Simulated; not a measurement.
## Run report: Ga$_{4}$SbN$_{3}$, geometry relaxation (part 1 of 3)

Ga$_{4}$SbN$_{3}$ (Cm, 8 atoms in the cell), computed with DFT, PBE, plane waves, PAW.

The structure was built on a prototype by a generator; it need not be a known phase. The run did not end well.

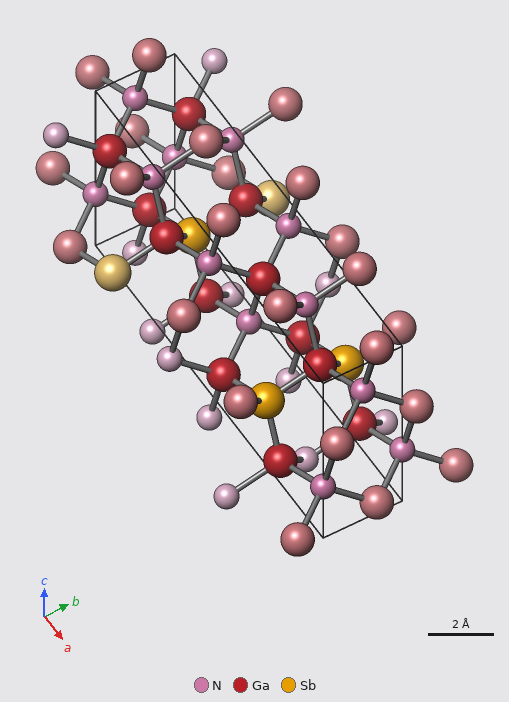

Fig. 1: The structure as given in the input (ball-and-stick view of the cell 2 times as large as that of the calculation, set on its symmetry axes, seen at an oblique angle; neighbours outside the cell are drawn fainter).

### Input file
```yaml
crystal:
  lattice:
    - [6.0718819643, -1.6424441098, 0.0]
    - [6.0718819643, 1.6424441098, 0.0]
    - [-2.6656868525, 0.0, 5.0264883815]
  atoms:
    - { symbol: "N", position: [1.0, 1.0, 0.6666666667] }
    - { symbol: "N", position: [0.75, 0.75, 0.0833333333] }
    - { symbol: Ga, position: [0.1875, 0.1875, 0.8541666667] }
    - { symbol: Ga, position: [0.9375, 0.9375, 0.2708333333] }
    - { symbol: "N", position: [0.5, 0.5, 0.1666666667] }
    - { symbol: Sb, position: [0.25, 0.25, 0.5833333333] }
    - { symbol: Ga, position: [0.6875, 0.6875, 0.3541666667] }
    - { symbol: Ga, position: [0.4375, 0.4375, 0.7708333333] }
kpoints:
  mp_grid: { grid: [8, 8, 6] }
hamiltonian:
  xc: pbe
scf:
  occupations: { method: fermi_dirac, width: 0.02 }
relax:
  f_tol: 0.005
  cell: {}
```

Launch command:
```bash
dft run input.yaml --threads 4 --pin off --max-ram 6451MiB --backend cpu --events-out ev --progress --plain --runs-dir out
```

### The program's output
```
Engine: dft, aarch64-unknown-linux-gnu
Pseudopotentials: kind: paw
Pseudopotential: N, paw, valence charge 5, recommended cutoff 420 eV (normal), N.paw
Pseudopotential: Ga, paw, valence charge 13, recommended cutoff 420 eV (normal), Ga.paw
Pseudopotential: Sb, paw, valence charge 15, recommended cutoff 420 eV (normal), Sb.paw
Functional definition: PBE
  parameter kappa = 0.804
  parameter beta = 0.06672455060314922
  exchange = pbe_x(kappa = kappa, mu = beta*pi^2/3)
  correlation = pbe_c(beta = beta)
Crystal: 8 atoms, lattice volume = 100.256 Å³
Basis set: ecut = 420 eV, 1957 PW (Γ), exchange–correlation on 90×90×80 points (8 copies of the dense FFT grid, shifted against one another)
Bands: 50, of which v1, the nominal top of the filled ones, is band 41 counted from 1 (40 counted from 0)
Symmetry: 2 space group operations
Space group: Cm (ITA 8), of the structure as read, at distance tolerance 4.6e-5 Å
k-points: 114 of 384 (time reversal used)
Non-local potential: N, projectors of the file, l = 0: 2, l = 1: 2, l = 2: 1
Non-local potential: Ga, projectors of the file, l = 0: 2, l = 1: 2, l = 2: 3, l = 3: 1
Non-local potential: Sb, projectors of the file, l = 0: 2, l = 1: 2, l = 2: 2, l = 3: 2
PAW form: soft (Blöchl's): semilocal exchange-correlation on the pseudo side does not see the compensation charge
PAW one-centre angular grid: N, 110 points (default); XC on 64 Gauss nodes
PAW one-centre angular grid: Ga, 590 points (default); XC on 64 Gauss nodes
PAW one-centre angular grid: Sb, 590 points (default); XC on 64 Gauss nodes
Initial density: superposition of atomic densities (neutral atoms: chi_scale 0, normalization atom), corrected by the library's trained network
Initial wavefunctions: pseudopotential atomic-orbital guess
Functional: x = pbe(κ = 0.804, μ = 0.2195149727645171), c = pbe(β = 0.06672455060314922)
SCF iter   1: F=—  HF=-22758.050194 eV  |F-HF|=—  |Δ(HF+E_count)|=         —  Δρ=6.01e-3  dr2=2.70e-2  ethr=1.77e-3  ⟨swp⟩=6.8  Hψ=24694  notcnv=0  defer=9
preconditioner: auto → Resta (q_TF=auto, 2.638 Å⁻¹)  ε∞=4.2  [insulator: Δε(μ)=0.321 eV  Ē_g=18.846 eV  σ=0.020 eV  W_gap=1.00  n_scr=38 (ndim 8)  ℏωp=33.6 eV  f_vac=0.009  D(μ)=0.00/eV (n_scr^D=0)  ε∞_Penn≈4.2]
SCF iter   2: F=—  HF=-22758.046014 eV  |F-HF|=—  |Δ(HF+E_count)|=   4.18e-3  Δρ=3.05e-3  dr2=7.70e-3  ethr=3.29e-5  ⟨swp⟩=2.5  Hψ=11412  notcnv=0  defer=407
SCF iter   3: F=—  HF=-22758.044352 eV  |F-HF|=—  |Δ(HF+E_count)|=   1.66e-3  Δρ=7.09e-4  dr2=3.49e-4  ethr=9.39e-6  ⟨swp⟩=2.0  Hψ=10036  notcnv=0  defer=407
SCF iter   4: F=—  HF=-22758.044123 eV  |F-HF|=—  |Δ(HF+E_count)|=   2.30e-4  Δρ=2.53e-4  dr2=6.21e-5  ethr=4.25e-7  ⟨swp⟩=2.0  Hψ=9591  notcnv=0  defer=407
SCF iter   5: F=—  HF=-22758.044179 eV  |F-HF|=—  |Δ(HF+E_count)|=   5.67e-5  Δρ=9.05e-5  dr2=8.38e-6  ethr=7.58e-8  ⟨swp⟩=2.0  Hψ=9702  notcnv=0  defer=407
SCF iter   6: F=—  HF=-22758.044182 eV  |F-HF|=—  |Δ(HF+E_count)|=   2.29e-6  Δρ=2.60e-5  dr2=7.05e-7  ethr=1.02e-8  ⟨swp⟩=2.7  Hψ=9715  notcnv=0  defer=407
SCF iter   7: F=—  HF=-22758.044182 eV  |F-HF|=—  |Δ(HF+E_count)|=   4.07e-7  Δρ=1.07e-5  dr2=8.80e-8  ethr=1.22e-10  ⟨swp⟩=5.1  Hψ=24364  notcnv=0
SCF iter   8: F=-22758.044182 eV  HF=-22758.044182 eV  |F-HF|=1.75e-8  |Δ(HF+E_count)|=   2.17e-8  Δρ=5.07e-6  dr2=1.66e-8  ethr=1.07e-10  ⟨swp⟩=5.0  Hψ=21314  notcnv=0
SCF 1 converged in 8 iterations: F = -22758.044182 eV  dr2 = 1.66e-8
  greatest PAW one-centre occupation: 0.999 electrons in one spin orbital (limit 2), on the Sb atom at site 5 (counted from 0), in its partial waves of l = 2
relax step   1: F+E_penalty+E_count = -22758.04418195 eV  Δ(F+E_penalty+E_count) = +0.000e0 eV  max|allowed force component| = 1.547e1 eV/Å  Δτ_max = 0.0000 Å  P = +61.298 GPa  Ω = 100.256 Å³  (8 SCF iters, dr2 threshold 1.00e-7 eV, accepted)
Crystal: 8 atoms, lattice volume = 108.185 Å³
Basis set: ecut = 420 eV, 2139 PW (Γ), exchange–correlation on 90×90×80 points (8 copies of the dense FFT grid, shifted against one another)
Initial density: handed on by an earlier stage of this run
Initial wavefunctions: those handed on with the density
iter 1 solved again at ethr=5.37e-4 eV; its pass at ethr=3.10e-3 eV (dr2=4.40e-1 eV) is discarded
SCF iter   1: F=—  HF=-22765.228030 eV  |F-HF|=—  |Δ(HF+E_count)|=         —  Δρ=2.40e-2  dr2=4.43e-1  ethr=5.37e-4  ⟨swp⟩=1.7  Hψ=30091  notcnv=0
preconditioner: auto → LDOS  [insulator: Δε(μ)=0.099 eV  Ē_g=18.248 eV  σ=0.020 eV  W_gap=0.56  n_scr=38 (ndim 8)  ℏωp=32.3 eV  f_vac=0.022  D(μ)=0.96/eV (n_scr^D=6)  ε∞_Penn≈4.1  β→1.0]
SCF iter   2: F=—  HF=-22765.226793 eV  |F-HF|=—  |Δ(HF+E_count)|=   1.24e-3  Δρ=1.38e-2  dr2=3.09e-1  ethr=5.37e-4  ⟨swp⟩=4.4  Hψ=13202  notcnv=0  defer=3
SCF iter   3: F=—  HF=-22765.124108 eV  |F-HF|=—  |Δ(HF+E_count)|=   1.03e-1  Δρ=3.58e-3  dr2=1.84e-2  ethr=3.77e-4  ⟨swp⟩=3.7  Hψ=12050  notcnv=0  defer=24
SCF iter   4: F=—  HF=-22765.118505 eV  |F-HF|=—  |Δ(HF+E_count)|=   5.60e-3  Δρ=1.22e-3  dr2=2.24e-3  ethr=2.25e-5  ⟨swp⟩=3.0  Hψ=11493  notcnv=0  defer=99
SCF iter   5: F=—  HF=-22765.118173 eV  |F-HF|=—  |Δ(HF+E_count)|=   3.32e-4  Δρ=5.34e-4  dr2=2.79e-4  ethr=2.74e-6  ⟨swp⟩=2.0  Hψ=11198  notcnv=0  defer=99
SCF iter   6: F=—  HF=-22765.118141 eV  |F-HF|=—  |Δ(HF+E_count)|=   3.23e-5  Δρ=1.40e-4  dr2=1.45e-5  ethr=3.41e-7  ⟨swp⟩=2.0  Hψ=10295  notcnv=0  defer=99
SCF iter   7: F=—  HF=-22765.118143 eV  |F-HF|=—  |Δ(HF+E_count)|=   1.78e-6  Δρ=4.80e-5  dr2=1.88e-6  ethr=1.77e-8  ⟨swp⟩=2.2  Hψ=9577  notcnv=0  defer=99
SCF iter   8: F=-22765.118143 eV  HF=-22765.118143 eV  |F-HF|=2.46e-7  |Δ(HF+E_count)|=   3.12e-7  Δρ=1.51e-5  dr2=3.30e-7  ethr=9.76e-10  ⟨swp⟩=5.0  Hψ=21684  notcnv=0
SCF 2 converged in 8 iterations: F = -22765.118143 eV  dr2 = 3.30e-7
  greatest PAW one-centre occupation: 0.997 electrons in one spin orbital (limit 2), on the Sb atom at site 5 (counted from 0), in its partial waves of l = 2
relax step   2: F+E_penalty+E_count = -22765.11814299 eV  Δ(F+E_penalty+E_count) = -7.074e0 eV  max|allowed force component| = 6.406e0 eV/Å  Δτ_max = 0.1967 Å  P = +26.945 GPa  Ω = 108.185 Å³  energy of the carried Pulay correction = -1.888e-2 eV  (8 SCF iters, dr2 threshold 8.00e-7 eV, accepted)
[... from here on the SCF iterations and repeated set-up lines of each step are left out, up to the last step ...]
SCF 3 converged in 9 iterations: F = -22767.286380 eV  dr2 = 8.17e-8
relax step   3: F+E_penalty+E_count = -22767.28638039 eV  Δ(F+E_penalty+E_count) = -2.168e0 eV  max|allowed force component| = 2.050e0 eV/Å  Δτ_max = 0.1684 Å  P = +8.281 GPa  Ω = 116.957 Å³  energy of the carried Pulay correction = -3.816e-2 eV  (9 SCF iters, dr2 threshold 8.00e-7 eV, accepted)
SCF 4 converged in 7 iterations: F = -22767.635931 eV  dr2 = 1.90e-7
relax step   4: F+E_penalty+E_count = -22767.63593082 eV  Δ(F+E_penalty+E_count) = -3.496e-1 eV  max|allowed force component| = 6.314e-1 eV/Å  Δτ_max = 0.1044 Å  P = +1.747 GPa  Ω = 121.362 Å³  energy of the carried Pulay correction = -4.728e-2 eV  (7 SCF iters, dr2 threshold 8.00e-7 eV, accepted)
SCF 5 converged in 9 iterations: F = -22767.669695 eV  dr2 = 5.55e-8
relax step   5: F+E_penalty+E_count = -22767.66969484 eV  Δ(F+E_penalty+E_count) = -3.376e-2 eV  max|allowed force component| = 5.510e-1 eV/Å  Δτ_max = 0.1486 Å  P = +0.028 GPa  Ω = 125.110 Å³  energy of the carried Pulay correction = -5.475e-2 eV  (9 SCF iters, dr2 threshold 8.00e-7 eV, accepted)
SCF 6 converged in 10 iterations: F = -22767.710895 eV  dr2 = 3.39e-7
relax step   6: F+E_penalty+E_count = -22767.71089470 eV  Δ(F+E_penalty+E_count) = -4.120e-2 eV  max|allowed force component| = 4.030e-1 eV/Å  Δτ_max = 0.1671 Å  P = +0.344 GPa  Ω = 125.824 Å³  energy of the carried Pulay correction = -5.615e-2 eV  (10 SCF iters, dr2 threshold 8.00e-7 eV, accepted)
SCF 7 converged in 8 iterations: F = -22767.756253 eV  dr2 = 5.18e-7
relax step   7: F+E_penalty+E_count = -22767.75625345 eV  Δ(F+E_penalty+E_count) = -4.536e-2 eV  max|allowed force component| = 1.878e-1 eV/Å  Δτ_max = 0.0515 Å  P = +0.367 GPa  Ω = 126.272 Å³  energy of the carried Pulay correction = -5.702e-2 eV  (8 SCF iters, dr2 threshold 8.00e-7 eV, accepted)
SCF 8 converged in 10 iterations: F = -22767.787256 eV  dr2 = 1.27e-7
relax step   8: F+E_penalty+E_count = -22767.78725641 eV  Δ(F+E_penalty+E_count) = -3.100e-2 eV  max|allowed force component| = 2.363e-1 eV/Å  Δτ_max = 0.1014 Å  P = +0.096 GPa  Ω = 128.142 Å³  energy of the carried Pulay correction = -6.063e-2 eV  (10 SCF iters, dr2 threshold 8.00e-7 eV, accepted)
SCF 9 converged in 11 iterations: F = -22767.776734 eV  dr2 = 1.95e-7
relax step   9: F+E_penalty+E_count = -22767.77673436 eV  Δ(F+E_penalty+E_count) = +1.052e-2 eV  max|allowed force component| = 4.814e-1 eV/Å  Δτ_max = 0.1949 Å  P = -0.159 GPa  Ω = 131.535 Å³  energy of the carried Pulay correction = -6.702e-2 eV  (11 SCF iters, dr2 threshold 8.00e-7 eV, rejected (line search))
SCF 10 converged in 16 iterations: F = -22767.805054 eV  dr2 = 2.61e-11
relax step  10: F+E_penalty+E_count = -22767.80505355 eV  Δ(F+E_penalty+E_count) = -1.780e-2 eV  max|allowed force component| = 9.600e-2 eV/Å  Δτ_max = 0.0969 Å  P = -0.195 GPa  Ω = 129.759 Å³  energy of the carried Pulay correction = -6.370e-2 eV  (16 SCF iters, accepted)
SCF 11 converged in 8 iterations: F = -22767.808558 eV  dr2 = 5.32e-7
relax step  11: F+E_penalty+E_count = -22767.80855761 eV  Δ(F+E_penalty+E_count) = -3.504e-3 eV  max|allowed force component| = 9.815e-2 eV/Å  Δτ_max = 0.0496 Å  P = +0.108 GPa  Ω = 129.946 Å³  energy of the carried Pulay correction = -6.405e-2 eV  (8 SCF iters, dr2 threshold 7.12e-7 eV, accepted)
SCF 12 converged in 8 iterations: F = -22767.809461 eV  dr2 = 1.08e-7
relax step  12: F+E_penalty+E_count = -22767.80946112 eV  Δ(F+E_penalty+E_count) = -9.035e-4 eV  max|allowed force component| = 7.219e-2 eV/Å  Δτ_max = 0.0235 Å  P = -0.014 GPa  Ω = 130.292 Å³  energy of the carried Pulay correction = -6.470e-2 eV  (8 SCF iters, dr2 threshold 6.47e-7 eV, accepted)
SCF 13 converged in 6 iterations: F = -22767.809847 eV  dr2 = 1.27e-7
relax step  13: F+E_penalty+E_count = -22767.80984739 eV  Δ(F+E_penalty+E_count) = -3.863e-4 eV  max|allowed force component| = 1.601e-2 eV/Å  Δτ_max = 0.0043 Å  P = +0.027 GPa  Ω = 130.255 Å³  energy of the carried Pulay correction = -6.463e-2 eV  (6 SCF iters, dr2 threshold 3.26e-7 eV, accepted)
SCF 14 converged in 7 iterations: F = -22767.809761 eV  dr2 = 4.87e-9
relax step  14: F+E_penalty+E_count = -22767.80976065 eV  Δ(F+E_penalty+E_count) = +8.675e-5 eV  max|allowed force component| = 6.348e-3 eV/Å  Δτ_max = 0.0025 Å  P = -0.027 GPa  Ω = 130.319 Å³  energy of the carried Pulay correction = -6.475e-2 eV  (7 SCF iters, dr2 threshold 1.60e-8 eV, accepted)
SCF 15 converged in 7 iterations: F = -22767.809815 eV  dr2 = 1.60e-9
relax step  15: F+E_penalty+E_count = -22767.80981533 eV  Δ(F+E_penalty+E_count) = -5.468e-5 eV  max|allowed force component| = 2.876e-3 eV/Å  Δτ_max = 0.0008 Å  P = +0.004 GPa  Ω = 130.294 Å³  energy of the carried Pulay correction = -6.470e-2 eV  (7 SCF iters, dr2 threshold 2.52e-9 eV, accepted)
SCF 16 converged in 13 iterations: F = -22768.087037 eV  dr2 = 1.92e-11
relax step  16: F+E_penalty+E_count = -22768.08703655 eV  Δ(F+E_penalty+E_count) = -2.772e-1 eV  max|allowed force component| = 3.189e-2 eV/Å  Δτ_max = 0.0000 Å  P = +2.498 GPa  Ω = 130.294 Å³  stress off target by 4.66e0 GPa  SCF on the basis re-selected at this cell (its energy is not comparable with the rows above)  (13 SCF iters)
SCF 17 converged in 10 iterations: F = -22768.175318 eV  dr2 = 2.45e-7
relax step  17: F+E_penalty+E_count = -22768.17531794 eV  Δ(F+E_penalty+E_count) = -8.828e-2 eV  max|allowed force component| = 1.905e-1 eV/Å  Δτ_max = 0.1292 Å  P = +0.714 GPa  Ω = 135.457 Å³  energy of the carried Pulay correction = -1.038e-2 eV  (10 SCF iters, dr2 threshold 8.00e-7 eV, accepted)
SCF 18 converged in 7 iterations: F = -22768.185108 eV  dr2 = 9.58e-8
relax step  18: F+E_penalty+E_count = -22768.18510762 eV  Δ(F+E_penalty+E_count) = -9.790e-3 eV  max|allowed force component| = 1.532e-1 eV/Å  Δτ_max = 0.0813 Å  P = -0.324 GPa  Ω = 139.249 Å³  energy of the carried Pulay correction = -2.001e-2 eV  (7 SCF iters, dr2 threshold 8.00e-7 eV, accepted)
SCF 19 converged in 5 iterations: F = -22768.195975 eV  dr2 = 7.72e-7
relax step  19: F+E_penalty+E_count = -22768.19597497 eV  Δ(F+E_penalty+E_count) = -1.087e-2 eV  max|allowed force component| = 1.208e-1 eV/Å  Δτ_max = 0.0371 Å  P = -0.023 GPa  Ω = 138.198 Å³  energy of the carried Pulay correction = -1.718e-2 eV  (5 SCF iters, dr2 threshold 8.00e-7 eV, accepted)
SCF 20 converged in 5 iterations: F = -22768.197986 eV  dr2 = 1.92e-7
relax step  20: F+E_penalty+E_count = -22768.19798610 eV  Δ(F+E_penalty+E_count) = -2.011e-3 eV  max|allowed force component| = 7.365e-2 eV/Å  Δτ_max = 0.0277 Å  P = -0.002 GPa  Ω = 138.115 Å³  energy of the carried Pulay correction = -1.699e-2 eV  (5 SCF iters, dr2 threshold 8.00e-7 eV, accepted)
SCF 21 converged in 5 iterations: F = -22768.198784 eV  dr2 = 8.11e-8
relax step  21: F+E_penalty+E_count = -22768.19878384 eV  Δ(F+E_penalty+E_count) = -7.977e-4 eV  max|allowed force component| = 2.777e-2 eV/Å  Δτ_max = 0.0104 Å  P = -0.005 GPa  Ω = 138.141 Å³  energy of the carried Pulay correction = -1.705e-2 eV  (5 SCF iters, dr2 threshold 3.39e-7 eV, accepted)
SCF 22 converged in 5 iterations: F = -22768.198934 eV  dr2 = 8.62e-9
relax step  22: F+E_penalty+E_count = -22768.19893434 eV  Δ(F+E_penalty+E_count) = -1.505e-4 eV  max|allowed force component| = 1.429e-2 eV/Å  Δτ_max = 0.0038 Å  P = +0.005 GPa  Ω = 138.117 Å³  energy of the carried Pulay correction = -1.700e-2 eV  (5 SCF iters, dr2 threshold 4.82e-8 eV, accepted)
SCF 23 converged in 5 iterations: F = -22768.198934 eV  dr2 = 1.57e-9
relax step  23: F+E_penalty+E_count = -22768.19893404 eV  Δ(F+E_penalty+E_count) = +3.047e-7 eV  max|allowed force component| = 2.517e-3 eV/Å  Δτ_max = 0.0011 Å  P = -0.001 GPa  Ω = 138.124 Å³  energy of the carried Pulay correction = -1.701e-2 eV  (5 SCF iters, dr2 threshold 1.28e-8 eV, accepted)
SCF 24 converged in 8 iterations: F = -22768.223576 eV  dr2 = 5.97e-11
relax step  24: F+E_penalty+E_count = -22768.22357645 eV  Δ(F+E_penalty+E_count) = -2.464e-2 eV  max|allowed force component| = 5.466e-3 eV/Å  Δτ_max = 0.0000 Å  P = +0.061 GPa  Ω = 138.124 Å³  stress off target by 3.19e-1 GPa  SCF on the basis re-selected at this cell (its energy is not comparable with the rows above)  (8 SCF iters)
SCF 25 converged in 5 iterations: F = -22768.223903 eV  dr2 = 6.95e-8
relax step  25: F+E_penalty+E_count = -22768.22390256 eV  Δ(F+E_penalty+E_count) = -3.261e-4 eV  max|allowed force component| = 2.393e-2 eV/Å  Δτ_max = 0.0057 Å  P = +0.021 GPa  Ω = 138.417 Å³  energy of the carried Pulay correction = -5.126e-4 eV  (5 SCF iters, dr2 threshold 2.54e-7 eV, accepted)
SCF 26 converged in 6 iterations: F = -22768.223757 eV  dr2 = 1.48e-8
relax step  26: F+E_penalty+E_count = -22768.22375704 eV  Δ(F+E_penalty+E_count) = +1.455e-4 eV  max|allowed force component| = 2.533e-2 eV/Å  Δτ_max = 0.0045 Å  P = +0.013 GPa  Ω = 138.600 Å³  energy of the carried Pulay correction = -8.306e-4 eV  (6 SCF iters, dr2 threshold 3.80e-8 eV, accepted)
```

Run time: the PBE relaxation behind this (8 atoms in its input) was stopped at its time limit after 5.7 min of wall time on 4 threads of Arm Neoverse V2, with a peak memory of 0.9 GiB. The host was shared, and the program was a development build.
